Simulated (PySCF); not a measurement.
## Core-level calculation, with input and output: C$_{3}$H$_{5}$AlCl$_{2}$

System: C$_{3}$H$_{5}$AlCl$_{2}$.
Method: delta-SCF UKS PBE, pcX-2 on the ionised atom, pcseg-1 elsewhere, spin-free X2C (PySCF 2.14.0).

Figures and captions count atoms from 1; the log counts them from 0 in places.

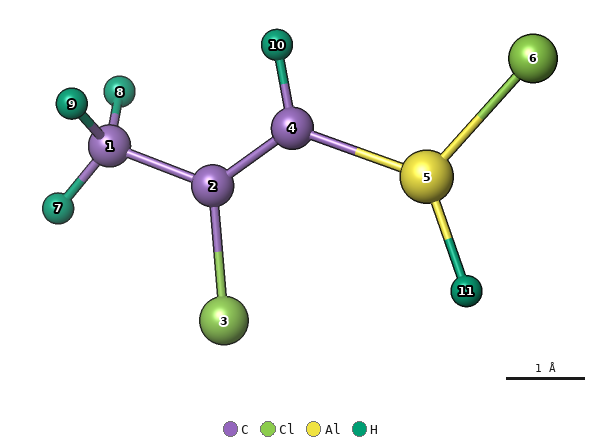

Figure 1. The structure as given in the input (ball-and-stick view, seen at a tilt; atoms are numbered from 1 in the order of the input). Sticks mark near contacts.

Results in brief:

- outcome: converged
- hardware: 1 CPU thread, shared host
- wall time: 35 s
- peak memory: 0.63 GiB

The input:
```
{"job": {"kind": "xps", "xc": "PBE"}, "charge": 0, "multiplicity": 1}
C     -1.972797    -0.145679     0.252448
C     -0.502225    -0.429160     0.151281
Cl    -0.115996    -2.135838     0.057256
C      0.479518     0.486509     0.124703
Al     2.377640     0.160628    -0.027960
Cl     3.565375     1.905743    -0.156150
H     -2.569790    -1.064842     0.232111
H     -2.290706     0.497347    -0.582566
H     -2.190737     0.392880     1.187582
H      0.122389     1.524339     0.182149
H      3.135882    -1.217927    -0.081833
```

The first line tells a small driver script what to run in PySCF; the rest is the geometry in Å.

Run as:
```bash
OMP_NUM_THREADS=1 python <driver script> task.json out
```

What the program printed:
```
ground state, core basis on atom 0 (C), 152 functions
  cycle   1  E = -1282.36112375  |g| = 5.74e-01
  cycle   2  E = -1282.18906460  |g| = 9.51e-01
  cycle   3  E = -1282.43374764  |g| = 2.55e-01
  cycle   4  E = -1282.45361820  |g| = 4.94e-02
  cycle   5  E = -1282.45419029  |g| = 2.32e-02
  cycle   6  E = -1282.45434959  |g| = 6.58e-03
  cycle   7  E = -1282.45436105  |g| = 1.81e-03
  cycle   8  E = -1282.45436139  |g| = 4.24e-04
  E(ground) = -1282.45527579 Eh
hole in C 1s of atom 0
  cycle   1  E = -1271.22188236  |g| = 1.52e+00
  cycle   2  E = -1263.61728433  |g| = 3.35e+00
[... 121 cycles left out ...]
  cycle   1  E = -1274.63721453  |g| = 1.67e+00
  cycle   2  E = -1274.45120343  |g| = 1.42e+00
  cycle   3  E = -1275.00465326  |g| = 3.75e-01
  cycle   4  E = -1275.05346094  |g| = 2.96e-01
  cycle   5  E = -1275.09973917  |g| = 1.14e-01
  cycle   6  E = -1275.10637407  |g| = 2.58e-02
  cycle   7  E = -1275.10666741  |g| = 1.06e-02
  cycle   8  E = -1275.10673083  |g| = 3.51e-03
  cycle   9  E = -1275.10674013  |g| = 8.26e-04
  cycle  10  E = -1275.10673957  |g| = 1.63e-04
  E(ion) = -1275.10718313 Eh   <S^2> = 0.7512   hole on atom = 1.001   binding energy = 205.030 eV
  2p3/2 = 204.416 eV   2p1/2 = 206.072 eV
```

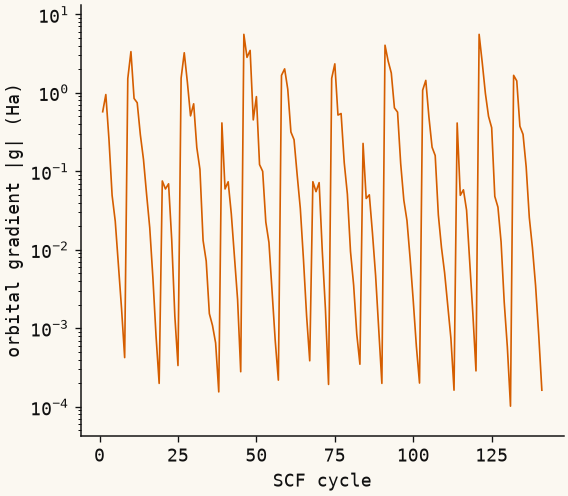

Figure 2. Convergence of the self-consistent field: orbital gradient |g| against the SCF cycle. All cycles printed in the log are drawn one after another.

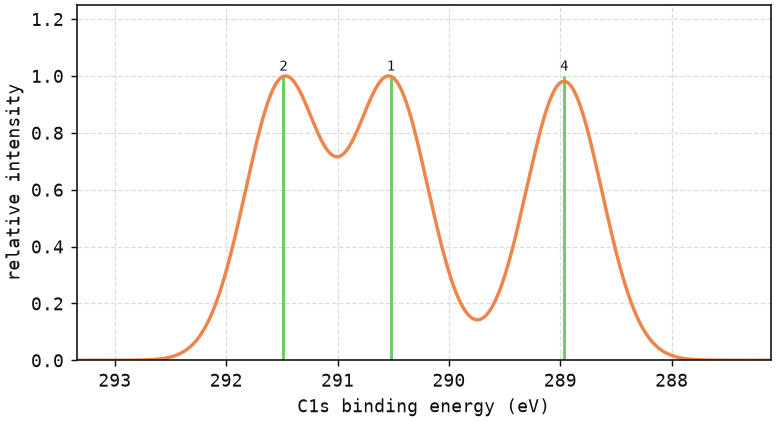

Figure 3. C1s binding energies by ΔSCF of the atoms computed, labelled by atom number, with a Gaussian envelope of 0.8 eV full width. They run from 288.97 eV (atom 4) to 291.49 eV (atom 2).

Hardware: one thread of Arm Neoverse V1. The machine was shared with other jobs.
